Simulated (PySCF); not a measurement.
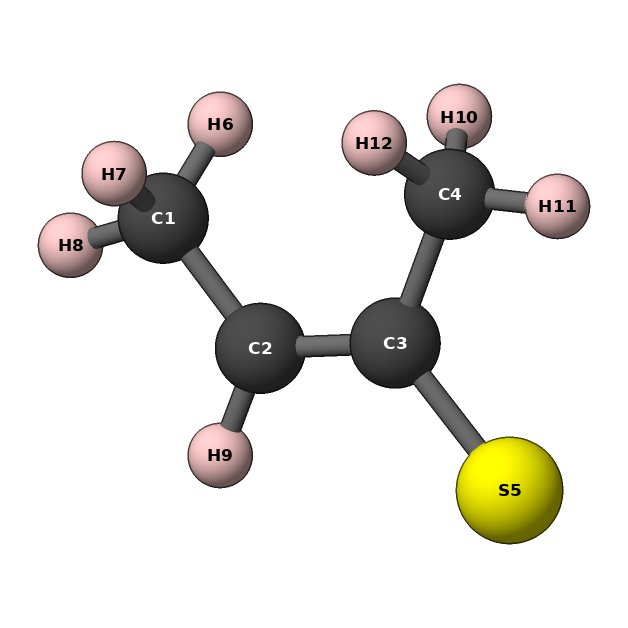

The species has charge −1 and is a spin singlet. The geometry was computed by an optimisation with PBE0-D3(BJ)/def2-SVP. No frequency run is at hand to confirm it as a minimum. Method: GIAO ωB97X-D/pcSseg-2 NMR shielding, non-relativistic, gas phase (PySCF 2.14.0). Principal shieldings σ11 ≤ σ22 ≤ σ33, span Ω = σ33 − σ11, skew κ = 3(σiso − σ22)/Ω.

Give the shielding tensors of the S atoms.

| atom | σ11 | σ22 | σ33 | σiso | Ω | κ |
| --- | --- | --- | --- | --- | --- | --- |
| S5 | 268.6 | 332.3 | 722.4 | 441.1 | 453.8 | 0.72 |

Shieldings and span in ppm.

The wB97X-D/pcSseg-2 NMR shielding run behind this (12 atoms in its input) took 57 s of wall time on one thread (processor not recorded).
